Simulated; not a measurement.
# Calculations on GePH7O2

### Relaxation

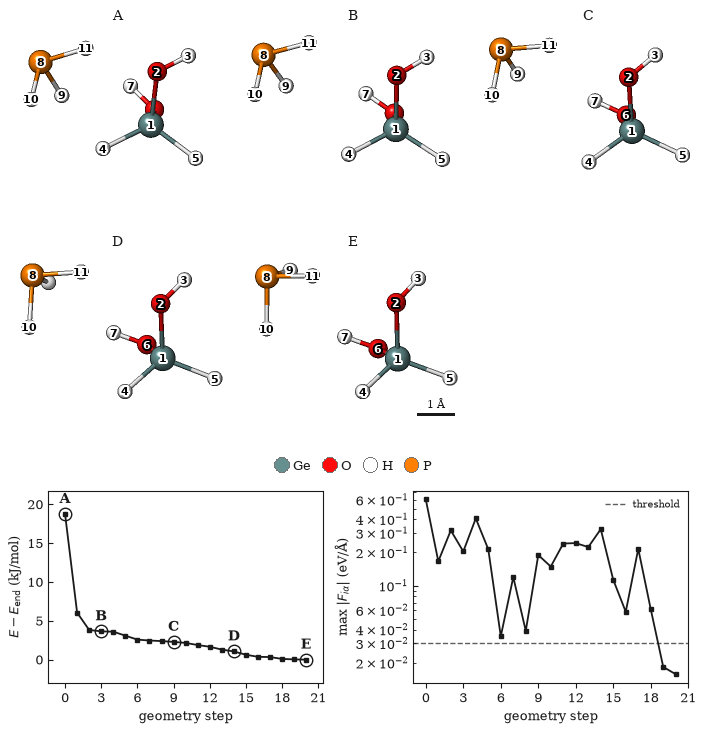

Frames of a relaxation of GePH7O2, marked on the history of the run. The picture is a ball-and-stick view, seen from a free direction.

The run was meant to prepare an end point of a later path (reaction) calculation, from a guessed geometry; whether the relaxed structure still is that end point isn't judged here.

All numbers below come from RKS r2SCANh-D4/def2-SVP.

The input:
```yaml
crystal:
  periodic: [false, false, false]
  atoms:
    - { symbol: Ge, position_ang: [-0.196436, -0.00416, 0.091887] }
    - { symbol: O, position_ang: [-0.054584, 0.15285, 1.853888] }
    - { symbol: H, position_ang: [-0.869951, 0.471078, 2.257534] }
    - { symbol: H, position_ang: [1.194307, -0.366731, -0.405766] }
    - { symbol: H, position_ang: [-0.741081, 1.294966, -0.508255] }
    - { symbol: O, position_ang: [-1.46439, -1.17193, -0.325901] }
    - { symbol: H, position_ang: [-1.331886, -2.050368, 0.04367] }
    - { symbol: P, position_ang: [1.311914, -2.981159, 1.122053] }
    - { symbol: H, position_ang: [0.529404, -2.802964, -0.053112] }
    - { symbol: H, position_ang: [2.359677, -2.149761, 0.640328] }
    - { symbol: H, position_ang: [0.691726, -1.927022, 1.845374] }
basis:
  gaussian: { orbitals: def2-SVP }
hamiltonian:
  xc: r2scanh
  dispersion: d4
relax:
  f_tol: 0.03
  max_steps: 50
```

Launched with:
```bash
dft run input.yaml --threads 4 --pin off --max-ram 5120MiB --backend cpu --events-out ev --progress --plain --runs-dir out
```

### What happens along the run?

The energy falls by 18.8 kJ/mol in 20 geometry steps. The largest force component goes from 0.6 to 0.016 eV/Å. The largest move after the best rigid fit is that of H9, 1.44 Å. Largest moves by element: H 1.44 Å, O 0.52 Å, Ge 0.42 Å, P 0.39 Å. Among the contacts that change: Ge1–P8 3.493 → 4.245 Å, Ge1–H4 1.521 → 1.529 Å, P8–H10 1.422 → 1.428 Å, Ge1–O2 1.775 → 1.781 Å. Among the angles between lasting bonds that change: O2–Ge1–H4 105.8° → 103.3°, Ge1–O6–H7 114.3° → 111.9°, H4–Ge1–O6 114.8° → 112.5°. The run took 45 s on 4 threads of Arm Neoverse V2 (shared host), peak memory 0.3 GiB. From step 0 to 3: H9 moves most (0.40 Å), energy −15.1 kJ/mol. From step 3 to 9: H9 moves most (0.36 Å), energy −1.36 kJ/mol. From step 9 to 14: H atoms move most (0.51 Å), energy −1.23 kJ/mol. From step 14 to 20: H9 moves most (0.36 Å), energy −1.06 kJ/mol.

### Relaxation

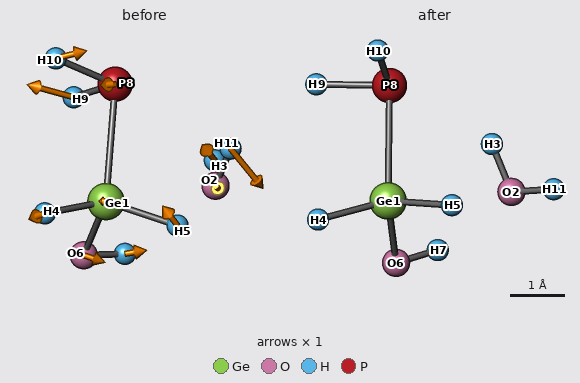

The structure of GePH$_{7}$O$_{2}$ before (left) and after (right) a relaxation, at one scale. The orange arrows give the displacements, at their true length.

The picture is a ball-and-stick view, seen from a free direction.

The run was meant to prepare an end point of a later path (reaction) calculation, from a guessed geometry; whether the relaxed structure still is that end point isn't judged here.

Theory: RKS r2SCANh-D4/def2-SVP. Set-up: no spin polarisation; force threshold 0.03 eV/Å; at most 50 steps.

> Describe what moved and what it gained.

The energy falls by 3.86 kcal/mol in 19 accepted moves (20 points after the start). Largest force component: 1 eV/Å at the start, 0.03 eV/Å at the end. The line search rejected the trial step at point 15 of the run, counted from 0. The largest move after the best rigid fit is that of H11, 1.09 Å. Largest moves by element: H 1.09 Å, O 0.44 Å, P 0.44 Å, Ge 0.16 Å. Near-neighbour distances that change, for instance: Ge1–P8 2.291 → 2.337 Å, O2–H11 0.988 → 0.963 Å, Ge1–O6 1.779 → 1.765 Å, P8–H10 1.433 → 1.425 Å. Among the angles between lasting bonds that change: Ge1–P8–H9 90.9° → 96.1°, H5–Ge1–P8 108.8° → 106.2°, Ge1–O6–H7 106.5° → 108.6°. Among other motions, groups turn about Ge1–P8 by about 60°. Cost: 47 s on 4 threads of Arm Neoverse V2, with other jobs on the host, peak memory 0.3 GiB.

### Path

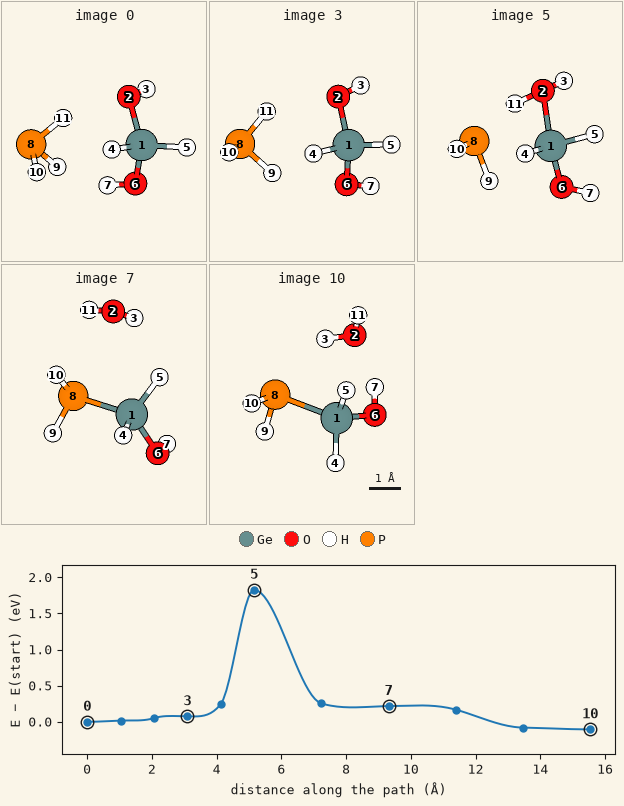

NEB run on GePH7O2, made up at the start of GeH$_{4}$O$_{2}$ and PH$_{3}$. Images are numbered from 0 (start) to 10 (end). Style: ball-and-stick. Shown at a tilt.

All numbers below come from RKS r2SCANh-D4/def2-SVP. Run with 9 movable images; climbing image; force threshold 0.03 eV/Å; iteration limit 60; starting path through a guess of the saddle point.

**Read off the barrier and say what moves.**

Forward barrier 1.83 eV, backward barrier 1.93 eV, with image 5 at the top; the reaction energy is −0.10 eV. Breaking: Ge1–O2 (1.78 → 1.97 at the top → 3.38 Å), P8–H11 (1.43 → 1.82 at the top → 3.78 Å). Forming: Ge1–P8 (4.25 → 2.92 at the top → 2.34 Å), O2–H11 (2.51 → 1.13 at the top → 0.96 Å). The band is converged. At the top, the vibrational analysis gives one imaginary mode (783i cm⁻¹), as a transition state must have.

Limits of the set-up: the start holds two separate molecules, 2.3 Å apart at their closest, whose relative position is a soft coordinate.

The run took 11 min on 4 threads of Arm Neoverse V2, with other jobs on the host, peak memory 0.31 GiB.
